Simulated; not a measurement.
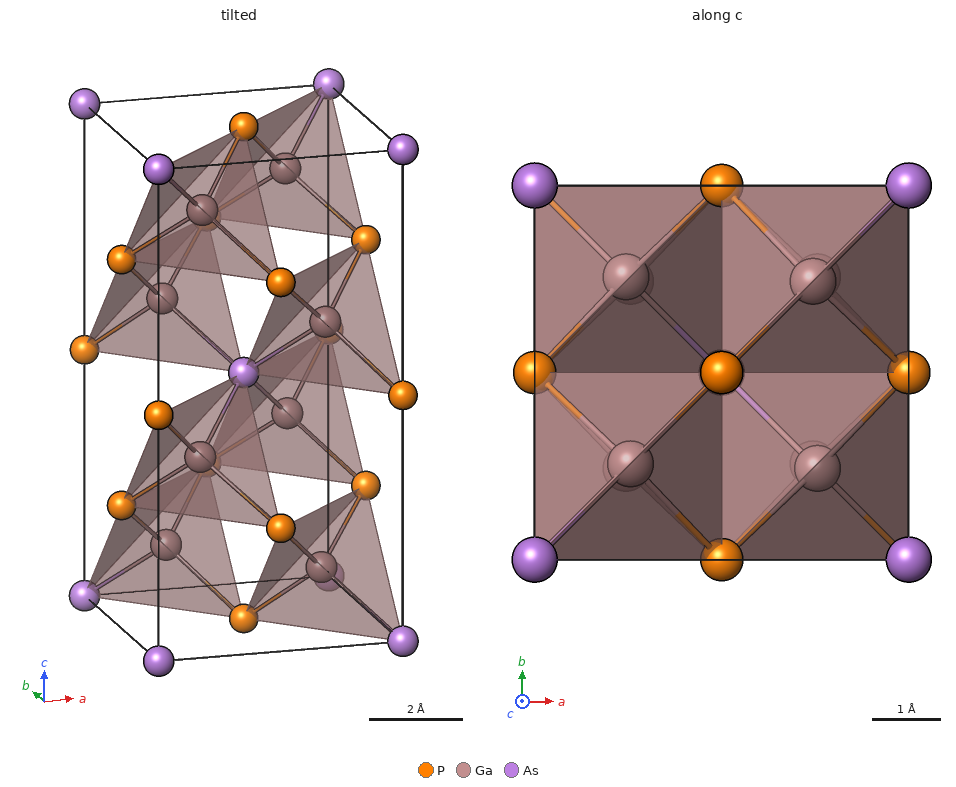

Shown here is a polyhedral view of the crystal, taken slightly off an axis and along the c axis. The wireframe shows the conventional unit cell.

Ga4AsP3, space group I-42m (No. 121), a = 5.504 Å, b = 5.504 Å, c = 11.006 Å, α = 90.00°, β = 90.00°, γ = 90.00°. Its origin is a structure type filled with these elements by a generator (whether the compound takes this form wasn't checked). Earlier steps of the study may have refined or changed the cell and positions. It went into a calculation with the program.

This one geometry was computed with an electronic-structure code (DFT, plane waves, PAW) at five levels of theory: PBE with spin-orbit coupling, r2SCAN, PBE0, PBE and HSE06. It was relaxed beforehand with r2SCAN.

Which level gives the highest pressure at this volume, and what does that say about its equilibrium volume?

Highest: PBE with spin-orbit coupling (2.5 GPa) and PBE (2.6 GPa), which points to the largest equilibrium volume. Lowest, with the smallest volume: r2SCAN (0.0 GPa) and PBE0 (0.4 GPa). Levels within 0.5 GPa of each other can't be told apart.

How does the band gap change with the level of theory?

PBE with spin-orbit coupling: a gap of 1.40 eV, indirect, though the smallest direct gap is only 5 meV larger; PBE: a gap of 1.45 eV, indirect, though the smallest direct gap is only 4 meV larger; r2SCAN: a gap of 1.70 eV, indirect; HSE06: a gap of 2.07 eV, indirect; PBE0: a gap of 2.72 eV, indirect.

Collect the results in a table.

| level | cutoff (eV) | k-mesh of the run's cell | gap (eV) | pressure (GPa) |
| --- | --- | --- | --- | --- |
| PBE with spin-orbit coupling | 420 | 6×6×6 | 1.40 | 2.5 |
| r2SCAN | 500 | 6×6×6 | 1.70 | 0.0 |
| PBE0 | 420 | 4×4×4 | 2.72 | 0.4 |
| PBE | 420 | 6×6×6 | 1.45 | 2.6 |
| HSE06 | 420 | 4×4×4 | 2.07 | 0.6 |

Gaps are taken on the k-mesh, the band path or extra points of each run.

Timing: 5 timed runs behind this (inputs of 8 atoms) needed 13 s to 2.6 min of wall time each (median 61 s), on 4 threads of Arm Neoverse V2. For example: PBE band structure, 13 s; r2SCAN single point, 15 s; PBE0 single point, 2.5 min; HSE06 single point, 2.6 min. Launch command: `dft run input.yaml --threads 4 --pin off --max-ram 6451MiB --backend cpu --events-out ev --progress --plain --runs-dir out`. This isn't a like-for-like benchmark. The hosts were shared, so the times are rough. The program was a development build.
